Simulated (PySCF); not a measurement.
## Geometry relaxation of C6H5N3O2W

C6H5N3O2W (WCp(NO)2(CN)), computed with PBE0-D3(BJ)/def2-SVP geometry optimisation, gas phase (PySCF 2.14.0).

It belongs to a series of runs on one base structure; here: ligand: Cl to CN.

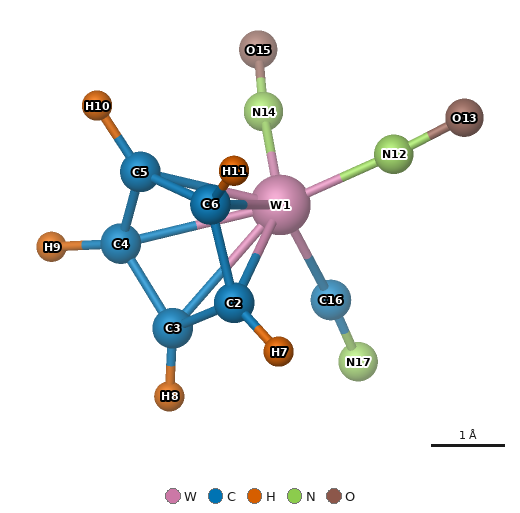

Figure 1. The starting structure (ball-and-stick view, seen at a tilt; atoms are numbered from 1 in the order of the input). Sticks mark near contacts. Bond lengths as drawn: C–C 1.32 to 1.46 Å, C–H 1.00 to 1.20 Å, C–N 1.16 Å, C–W 2.04 to 2.34 Å, N–O 1.12 to 1.14 Å and N–W 1.76 to 1.90 Å.

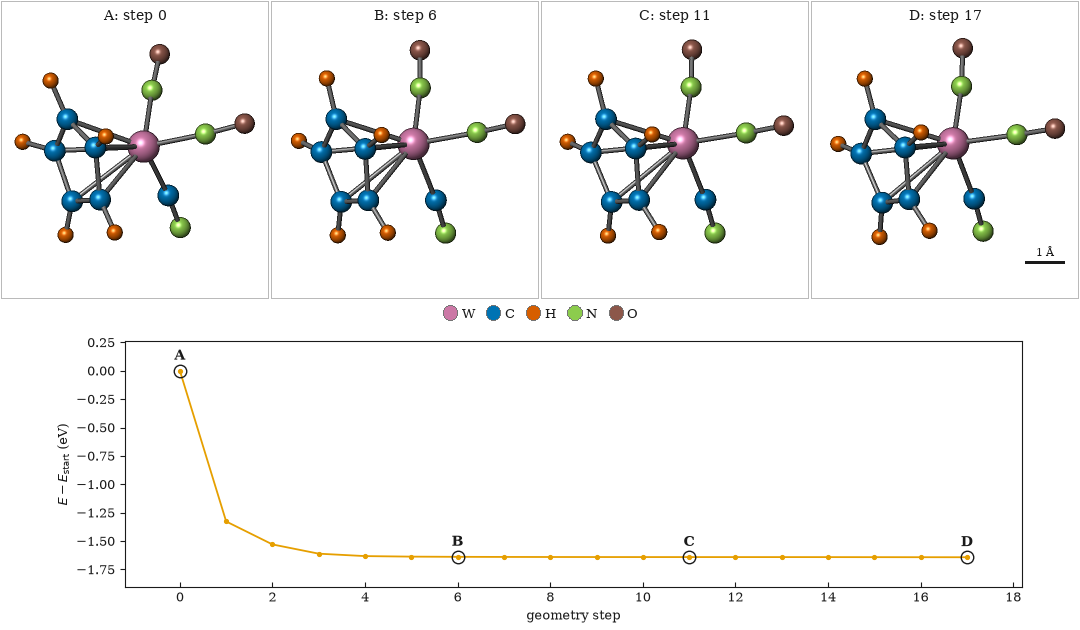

Figure 2. Frames of the relaxation (ball-and-stick view, seen at a tilt) above the curves, on which the letters mark them (steps are counted from 0).

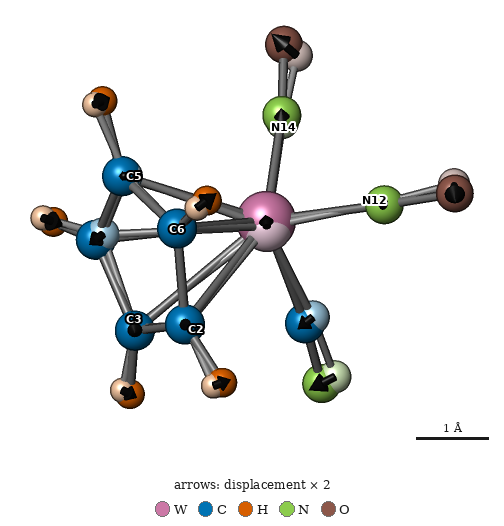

Figure 3. Start (faint) and end (solid) with the displacements as black arrows, magnified 2 times (ball-and-stick view, seen at a tilt). The two geometries are laid on each other by the best rigid fit. The atom that moves furthest after the best rigid fit is O13 (0.27 Å). By element the largest moves are O 0.27 Å, N 0.21 Å, H 0.20 Å, C 0.14 Å, W 0.11 Å. Distances before and after: W1–C2 2.263 → 2.395 Å, C4–H9 1.198 → 1.089 Å, C4–C5 1.322 → 1.428 Å, W1–C4 2.304 → 2.399 Å. Among the angles that change: W1–C5–H10 133.4° → 120.2°, W1–C4–H9 133.4° → 121.2°, C4–C3–H8 136.1° → 125.9°. After 17 geometry steps the energy has fallen by 1.642 eV. The largest force component goes from 9.4 to 0.022 eV/Å. (Atoms are counted from 1 in the order of the input.)

The input and output of the run follow.

## Input file
```
{"job": {"xc": "PBE0", "basis": "def2-SVP", "d3": "d3bj", "grid": 1, "maxiter": 30, "shake": 0.03, "kind": "geom"}, "charge": 0, "multiplicity": 1}
W      0.135200     0.043910    -0.722430
C      0.674220    -1.009390     1.206200
C     -0.788770    -0.981760     1.163610
C     -1.056640     0.381710     1.219920
C     -0.002560     1.176330     1.298840
C      1.129280     0.366870     1.315260
H      1.332130    -1.884930     1.362160
H     -1.325170    -1.828270     1.232470
H     -2.182620     0.724790     1.445160
H     -0.000810     2.251190     1.571720
H      2.134460     0.651150     1.548530
N      1.523730     0.086750    -1.796890
O      2.399990     0.176760    -2.492430
N     -0.693880     1.364600    -1.801140
O     -1.074990     2.206990    -2.473020
C     -0.853040    -1.405250    -1.766970
N     -1.379050    -2.322060    -2.250750
```

The first line tells a small driver script what to run in PySCF; the rest is the geometry in Å.

Launched with:
```bash
OMP_NUM_THREADS=1 python <driver script> task.json out
```

## Log
```
step   0  E = -612.34883083  max force = 0.183631
step   1  E = -612.39761081  max force = 0.035243
step   2  E = -612.40504087  max force = 0.019395
step   3  E = -612.40803258  max force = 0.010900
step   4  E = -612.40881611  max force = 0.004774
step   5  E = -612.40898917  max force = 0.001822
step   6  E = -612.40905495  max force = 0.001833
step   7  E = -612.40908915  max force = 0.001582
step   8  E = -612.40910944  max force = 0.001208
step   9  E = -612.40912235  max force = 0.000886
step  10  E = -612.40913034  max force = 0.001024
step  11  E = -612.40913395  max force = 0.000644
step  12  E = -612.40913631  max force = 0.000819
step  13  E = -612.40913914  max force = 0.001083
step  14  E = -612.40914581  max force = 0.001351
step  15  E = -612.40915913  max force = 0.001069
step  16  E = -612.40917476  max force = 0.000407
step  17  E = -612.40918678  max force = 0.000421
optimisation converged
```

## Trajectory as extended XYZ (Å, eV, eV/Å), 13 of the 18 frames kept, from step=0 to step=17
```
17
Properties=species:S:1:pos:R:3:forces:R:3 step=0 energy=-16662.86041
W     0.1352    0.0439   -0.7224   -3.6356   2.7777  -0.5792
C     0.6742   -1.0094    1.2062    0.1351  -0.2383   1.0945
C    -0.7888   -0.9818    1.1636    5.3916   2.5037   0.4818
C    -1.0566    0.3817    1.2199   -9.4427  -1.2515   1.5487
C    -0.0026    1.1763    1.2988    3.3989   3.7726   1.3654
C     1.1293    0.3669    1.3153    0.4583  -2.1076   0.3814
H     1.3321   -1.8849    1.3622   -0.4320   0.3400  -0.3622
H    -1.3252   -1.8283    1.2325   -2.6364  -2.9148  -0.1252
H    -2.1826    0.7248    1.4452    2.5469  -0.4965  -1.0565
H    -0.0008    2.2512    1.5717   -0.1006  -0.5435  -0.6525
H     2.1345    0.6512    1.5485    0.7415   0.2944  -0.2093
N     1.5237    0.0867   -1.7969   -1.1493  -0.3348   0.5705
O     2.4000    0.1768   -2.4924    3.9662   0.3126  -2.8018
N    -0.6939    1.3646   -1.8011    1.7442  -1.8510   1.0117
O    -1.0750    2.2070   -2.4730   -0.6999   0.9731  -0.3859
C    -0.8530   -1.4053   -1.7670    0.0505  -0.9888  -0.0025
N    -1.3791   -2.3221   -2.2508   -0.3368  -0.2471  -0.2789
17
Properties=species:S:1:pos:R:3:forces:R:3 step=1 energy=-16664.18779
W     0.1093    0.0775   -0.7426    0.3926   0.2446  -1.8123
C     0.6878   -1.0018    1.2423   -0.5451   0.7167   0.7010
C    -0.7518   -0.9403    1.2167    0.7637  -0.9514   0.3644
C    -1.1865    0.4082    1.2656    0.3706  -1.1623   0.2958
C    -0.0134    1.1906    1.3442    0.7551   0.6964   0.3791
C     1.1432    0.3553    1.3381   -0.4296  -0.4766   0.2785
H     1.3250   -1.8770    1.3532   -0.1575  -0.1515  -0.2278
H    -1.3393   -1.8560    1.2607   -0.3563   0.1639  -0.3363
H    -2.2180    0.7206    1.3907   -0.0981   0.2003  -0.3051
H     0.0034    2.2567    1.5572    0.0279   0.1918  -0.3658
H     2.1790    0.6438    1.5196   -0.0641   0.2053  -0.2575
N     1.5989    0.1131   -1.8889   -1.2667  -0.1731   1.0187
O     2.5345    0.1849   -2.5614    0.2034   0.0465  -0.0567
N    -0.6654    1.3589   -1.7812    0.5828  -0.2628   0.0386
O    -1.0939    2.2335   -2.3958   -0.4941   0.5836  -0.2158
C    -0.9003   -1.4762   -1.7903    0.3026  -0.0495   0.5053
N    -1.4410   -2.3925   -2.2679    0.0129   0.1781  -0.0041
17
Properties=species:S:1:pos:R:3:forces:R:3 step=3 energy=-16664.47138
W     0.1027    0.0933   -0.7601   -0.4126   0.3960   0.0830
C     0.6874   -1.0130    1.2775    0.1385  -0.0783   0.1141
C    -0.7286   -0.9892    1.2252   -0.3519  -0.1215   0.0717
C    -1.1656    0.3601    1.2620    0.2310   0.1641   0.1488
C     0.0085    1.1899    1.3356   -0.3373  -0.3290   0.0655
C     1.1440    0.3344    1.3475    0.0124   0.0834   0.0676
H     1.3101   -1.9059    1.3145   -0.0006  -0.0006  -0.0953
H    -1.3752   -1.8705    1.1562    0.1164   0.1867  -0.0336
H    -2.2052    0.7053    1.2792    0.2199  -0.0765  -0.0985
H     0.0213    2.2748    1.4276   -0.0032   0.0235  -0.0885
H     2.1824    0.6514    1.4422   -0.0112   0.0100  -0.0639
N     1.5620    0.1270   -1.8413    0.5605  -0.0289  -0.3042
O     2.5377    0.2113   -2.4662   -0.0480  -0.0259   0.0744
N    -0.6667    1.4099   -1.7690   -0.1692   0.1369   0.0112
O    -1.1698    2.3198   -2.2865    0.1207  -0.1297   0.0663
C    -0.8604   -1.4914   -1.7118   -0.0351  -0.1817  -0.0024
N    -1.4131   -2.4078   -2.1725   -0.0302  -0.0284  -0.0161
17
Properties=species:S:1:pos:R:3:forces:R:3 step=4 energy=-16664.49270
W     0.0983    0.1030   -0.7618   -0.1190   0.1474   0.0336
C     0.6890   -1.0169    1.2784    0.0456  -0.0976   0.0004
C    -0.7301   -0.9985    1.2250   -0.0941   0.0370  -0.0228
C    -1.1639    0.3480    1.2634    0.1846   0.2141   0.0681
C     0.0012    1.1821    1.3383   -0.2455  -0.1679   0.0035
C     1.1397    0.3336    1.3500    0.0496   0.0077  -0.0131
H     1.3126   -1.9103    1.2873    0.0117   0.0259  -0.0392
H    -1.3827   -1.8660    1.1294    0.0585  -0.0173   0.0143
H    -2.1953    0.6963    1.2551   -0.0328  -0.0284  -0.0344
H     0.0077    2.2696    1.4064   -0.0008  -0.0125  -0.0224
H     2.1758    0.6616    1.4234    0.0186  -0.0160  -0.0100
N     1.5790    0.1366   -1.8322    0.2317   0.0132  -0.1252
O     2.5689    0.2176   -2.4350   -0.0917  -0.0292   0.0985
N    -0.6779    1.4282   -1.7539   -0.0779   0.0231   0.0171
O    -1.1846    2.3459   -2.2530    0.0712  -0.0599   0.0210
C    -0.8570   -1.5058   -1.7028   -0.0079  -0.0282   0.0031
N    -1.4091   -2.4257   -2.1576   -0.0018  -0.0116   0.0075
17
Properties=species:S:1:pos:R:3:forces:R:3 step=6 energy=-16664.49920
W     0.0928    0.1185   -0.7613   -0.0199   0.0314  -0.0279
C     0.6882   -1.0220    1.2618   -0.0149   0.0031  -0.0053
C    -0.7328   -1.0087    1.2110    0.0276  -0.0014  -0.0377
C    -1.1736    0.3357    1.2633   -0.0086  -0.0181   0.0137
C    -0.0186    1.1697    1.3444    0.0397   0.0480   0.0011
C     1.1302    0.3311    1.3473    0.0004  -0.0082  -0.0328
H     1.3192   -1.9094    1.2439    0.0052  -0.0013   0.0012
H    -1.3726   -1.8825    1.1042   -0.0084  -0.0318   0.0112
H    -2.2085    0.6738    1.2430   -0.0188  -0.0096   0.0039
H    -0.0176    2.2571    1.4096   -0.0006   0.0018   0.0131
H     2.1656    0.6643    1.4136   -0.0059  -0.0009   0.0127
N     1.5984    0.1588   -1.8057   -0.0942  -0.0104   0.0660
O     2.6096    0.2315   -2.3695    0.0502   0.0008  -0.0112
N    -0.6858    1.4473   -1.7476    0.0540  -0.0365  -0.0043
O    -1.1827    2.3698   -2.2459   -0.0171   0.0152  -0.0069
C    -0.8477   -1.5039   -1.7023    0.0045   0.0197  -0.0043
N    -1.3926   -2.4318   -2.1495    0.0071  -0.0017   0.0075
17
Properties=species:S:1:pos:R:3:forces:R:3 step=7 energy=-16664.50013
W     0.0899    0.1276   -0.7618   -0.0223  -0.0265   0.0136
C     0.6864   -1.0246    1.2512    0.0089   0.0144  -0.0011
C    -0.7341   -1.0166    1.2000    0.0305  -0.0236  -0.0138
C    -1.1801    0.3262    1.2640   -0.0590  -0.0646  -0.0123
C    -0.0293    1.1641    1.3503    0.0814   0.0489  -0.0030
C     1.1233    0.3295    1.3459   -0.0058   0.0001  -0.0129
H     1.3222   -1.9084    1.2233   -0.0012  -0.0029   0.0090
H    -1.3666   -1.8961    1.0894   -0.0153   0.0068   0.0048
H    -2.2178    0.6568    1.2432   -0.0030   0.0028   0.0122
H    -0.0314    2.2512    1.4217   -0.0058  -0.0015   0.0169
H     2.1578    0.6647    1.4143   -0.0059   0.0075   0.0133
N     1.6057    0.1730   -1.7886   -0.0764  -0.0227   0.0552
O     2.6282    0.2435   -2.3317    0.0577   0.0086  -0.0284
N    -0.6845    1.4560   -1.7494    0.0339   0.0176  -0.0301
O    -1.1781    2.3791   -2.2502   -0.0261   0.0203  -0.0140
C    -0.8405   -1.4972   -1.7081    0.0016   0.0135  -0.0121
N    -1.3795   -2.4294   -2.1535    0.0069   0.0012   0.0027
17
Properties=species:S:1:pos:R:3:forces:R:3 step=8 energy=-16664.50068
W     0.0875    0.1357   -0.7621   -0.0601   0.0299  -0.0099
C     0.6853   -1.0276    1.2428    0.0185   0.0126  -0.0088
C    -0.7350   -1.0253    1.1895    0.0250  -0.0331   0.0087
C    -1.1870    0.3150    1.2648   -0.0502  -0.0621  -0.0276
C    -0.0393    1.1575    1.3577    0.0608   0.0257  -0.0088
C     1.1166    0.3273    1.3470   -0.0092   0.0075   0.0075
H     1.3254   -1.9082    1.2084   -0.0040  -0.0040   0.0095
H    -1.3620   -1.9088    1.0753   -0.0145   0.0273  -0.0031
H    -2.2271    0.6395    1.2458    0.0124   0.0086   0.0133
H    -0.0451    2.2439    1.4388   -0.0090  -0.0009   0.0128
H     2.1498    0.6653    1.4205   -0.0055   0.0111   0.0081
N     1.6124    0.1858   -1.7726   -0.0266  -0.0262   0.0234
O     2.6443    0.2560   -2.2989    0.0258   0.0086  -0.0178
N    -0.6824    1.4668   -1.7546    0.0333  -0.0012   0.0050
O    -1.1743    2.3891   -2.2591   -0.0023  -0.0119   0.0014
C    -0.8326   -1.4887   -1.7180    0.0024   0.0076  -0.0099
N    -1.3651   -2.4239   -2.1649    0.0032   0.0006  -0.0038
17
Properties=species:S:1:pos:R:3:forces:R:3 step=10 energy=-16664.50125
W     0.0846    0.1488   -0.7611   -0.0145   0.0106   0.0080
C     0.6853   -1.0343    1.2321    0.0065   0.0038  -0.0071
C    -0.7347   -1.0436    1.1724    0.0041  -0.0058   0.0213
C    -1.1989    0.2914    1.2636    0.0078   0.0094  -0.0159
C    -0.0572    1.1438    1.3725   -0.0244  -0.0260  -0.0049
C     1.1043    0.3229    1.3561    0.0029   0.0054   0.0217
H     1.3322   -1.9097    1.1918    0.0003   0.0020   0.0020
H    -1.3575   -1.9282    1.0471   -0.0001   0.0056  -0.0114
H    -2.2410    0.6089    1.2503    0.0074   0.0004   0.0023
H    -0.0736    2.2283    1.4746   -0.0046  -0.0019  -0.0027
H     2.1335    0.6695    1.4433    0.0008   0.0033  -0.0058
N     1.6219    0.2061   -1.7497    0.0527  -0.0074  -0.0326
O     2.6635    0.2797   -2.2577   -0.0384  -0.0018   0.0150
N    -0.6733    1.4842   -1.7570   -0.0076   0.0130   0.0117
O    -1.1618    2.4041   -2.2689    0.0124  -0.0115   0.0032
C    -0.8176   -1.4685   -1.7445   -0.0055  -0.0021   0.0029
N    -1.3383   -2.4038   -2.2047    0.0004   0.0030  -0.0078
17
Properties=species:S:1:pos:R:3:forces:R:3 step=11 energy=-16664.50135
W     0.0846    0.1534   -0.7595    0.0182  -0.0043   0.0054
C     0.6861   -1.0374    1.2297   -0.0021  -0.0037  -0.0037
C    -0.7337   -1.0521    1.1662   -0.0030   0.0107   0.0117
C    -1.2034    0.2807    1.2619    0.0238   0.0189  -0.0015
C    -0.0652    1.1366    1.3788   -0.0331  -0.0146   0.0028
C     1.0996    0.3209    1.3622   -0.0040   0.0004   0.0126
H     1.3359   -1.9104    1.1877    0.0040   0.0022  -0.0005
H    -1.3551   -1.9363    1.0336    0.0081  -0.0103  -0.0087
H    -2.2459    0.5959    1.2494   -0.0050  -0.0042  -0.0025
H    -0.0869    2.2203    1.4879   -0.0009   0.0006  -0.0061
H     2.1269    0.6720    1.4543    0.0008  -0.0019  -0.0072
N     1.6253    0.2136   -1.7433    0.0316  -0.0006  -0.0246
O     2.6682    0.2888   -2.2480   -0.0277  -0.0035   0.0117
N    -0.6691    1.4922   -1.7534   -0.0072   0.0071   0.0089
O    -1.1548    2.4125   -2.2670    0.0055   0.0014   0.0008
C    -0.8120   -1.4591   -1.7556   -0.0091  -0.0016   0.0066
N    -1.3290   -2.3922   -2.2247    0.0001   0.0033  -0.0058
17
Properties=species:S:1:pos:R:3:forces:R:3 step=13 energy=-16664.50149
W     0.0881    0.1649   -0.7542    0.0557  -0.0194  -0.0170
C     0.6899   -1.0462    1.2234   -0.0121  -0.0029   0.0074
C    -0.7289   -1.0762    1.1488   -0.0151   0.0182  -0.0155
C    -1.2147    0.2503    1.2565   -0.0038  -0.0001   0.0204
C    -0.0882    1.1164    1.3954   -0.0034   0.0179   0.0134
C     1.0864    0.3150    1.3788   -0.0080   0.0000  -0.0158
H     1.3498   -1.9113    1.1757    0.0064   0.0029  -0.0025
H    -1.3404   -1.9637    0.9943    0.0138  -0.0189   0.0049
H    -2.2602    0.5553    1.2416   -0.0064  -0.0129  -0.0081
H    -0.1244    2.1983    1.5183    0.0043   0.0014  -0.0042
H     2.1087    0.6778    1.4813    0.0005  -0.0051   0.0001
N     1.6340    0.2350   -1.7311   -0.0478  -0.0005   0.0211
O     2.6777    0.3135   -2.2317    0.0274   0.0015  -0.0140
N    -0.6578    1.5168   -1.7358    0.0116  -0.0060   0.0008
O    -1.1359    2.4430   -2.2455   -0.0116   0.0163   0.0015
C    -0.8005   -1.4330   -1.7813   -0.0111   0.0070   0.0048
N    -1.3120   -2.3567   -2.2742   -0.0006   0.0007   0.0029
17
Properties=species:S:1:pos:R:3:forces:R:3 step=14 energy=-16664.50167
W     0.0924    0.1741   -0.7503    0.0496  -0.0178  -0.0238
C     0.6940   -1.0533    1.2172   -0.0131   0.0027   0.0134
C    -0.7237   -1.0967    1.1330   -0.0130   0.0079  -0.0266
C    -1.2239    0.2239    1.2519   -0.0185  -0.0196   0.0235
C    -0.1076    1.0994    1.4085    0.0162   0.0270   0.0114
C     1.0753    0.3102    1.3909   -0.0033   0.0032  -0.0280
H     1.3634   -1.9108    1.1643    0.0046   0.0029  -0.0029
H    -1.3236   -1.9892    0.9616    0.0087  -0.0107   0.0135
H    -2.2725    0.5177    1.2331   -0.0058  -0.0106  -0.0085
H    -0.1555    2.1796    1.5415    0.0041   0.0003   0.0001
H     2.0935    0.6821    1.5017   -0.0001  -0.0026   0.0072
N     1.6410    0.2538   -1.7227   -0.0695  -0.0052   0.0380
O     2.6852    0.3355   -2.2212    0.0483   0.0059  -0.0246
N    -0.6485    1.5383   -1.7186    0.0190  -0.0073  -0.0021
O    -1.1222    2.4713   -2.2200   -0.0161   0.0153   0.0032
C    -0.7930   -1.4105   -1.8005   -0.0094   0.0115  -0.0023
N    -1.3027   -2.3259   -2.3104   -0.0018  -0.0028   0.0085
17
Properties=species:S:1:pos:R:3:forces:R:3 step=16 energy=-16664.50246
W     0.1024    0.1922   -0.7449   -0.0064  -0.0036  -0.0064
C     0.7059   -1.0660    1.2019   -0.0012   0.0040   0.0141
C    -0.7087   -1.1394    1.0989    0.0153  -0.0132  -0.0179
C    -1.2408    0.1667    1.2420   -0.0101  -0.0196   0.0068
C    -0.1464    1.0635    1.4324    0.0120   0.0099  -0.0075
C     1.0544    0.3018    1.4098    0.0044   0.0031  -0.0209
H     1.3963   -1.9059    1.1388   -0.0003   0.0003  -0.0031
H    -1.2822   -2.0438    0.9000   -0.0083   0.0090   0.0144
H    -2.2962    0.4343    1.2139   -0.0008   0.0030  -0.0026
H    -0.2188    2.1397    1.5864   -0.0029  -0.0010   0.0057
H     2.0631    0.6923    1.5402   -0.0026   0.0042   0.0122
N     1.6543    0.2941   -1.7085   -0.0125  -0.0083   0.0118
O     2.6994    0.3860   -2.2043    0.0149   0.0062  -0.0079
N    -0.6315    1.5822   -1.6812    0.0085   0.0030   0.0017
O    -1.1027    2.5299   -2.1571   -0.0047  -0.0010   0.0028
C    -0.7830   -1.3639   -1.8368   -0.0021   0.0102  -0.0140
N    -1.2940   -2.2643   -2.3714   -0.0031  -0.0062   0.0108
17
Properties=species:S:1:pos:R:3:forces:R:3 step=17 energy=-16664.50278
W     0.1047    0.1967   -0.7446   -0.0216  -0.0013   0.0041
C     0.7116   -1.0684    1.1969    0.0055   0.0000   0.0091
C    -0.7018   -1.1518    1.0896    0.0214  -0.0113  -0.0056
C    -1.2439    0.1495    1.2393   -0.0040  -0.0012  -0.0010
C    -0.1564    1.0536    1.4372   -0.0021  -0.0018  -0.0116
C     1.0500    0.3008    1.4125    0.0031  -0.0003  -0.0090
H     1.4085   -1.9027    1.1310   -0.0002  -0.0006  -0.0025
H    -1.2684   -2.0595    0.8868   -0.0089   0.0087   0.0068
H    -2.3015    0.4091    1.2092    0.0057   0.0041   0.0003
H    -0.2368    2.1282    1.5978   -0.0045  -0.0008   0.0040
H     2.0554    0.6976    1.5496   -0.0024   0.0042   0.0072
N     1.6570    0.3059   -1.7064    0.0176  -0.0044  -0.0074
O     2.7022    0.4028   -2.2018   -0.0097   0.0022   0.0051
N    -0.6289    1.5936   -1.6706    0.0001   0.0064   0.0042
O    -1.1015    2.5452   -2.1374    0.0024  -0.0053   0.0006
C    -0.7827   -1.3515   -1.8461    0.0002   0.0055  -0.0114
N    -1.2961   -2.2495   -2.3825   -0.0023  -0.0041   0.0069
```

## Key numbers

| quantity | value |
| --- | --- |
| outcome | converged |
| total energy | −612.409187 hartree |
| dipole moment | 6.81 D |
| point group | C1 |
| hardware | 1 CPU thread, shared host |
| wall time | 9.3 min |
| peak memory | 1.1 GiB |

Hardware used: one thread of Arm Neoverse V2. The machine was shared with other jobs.
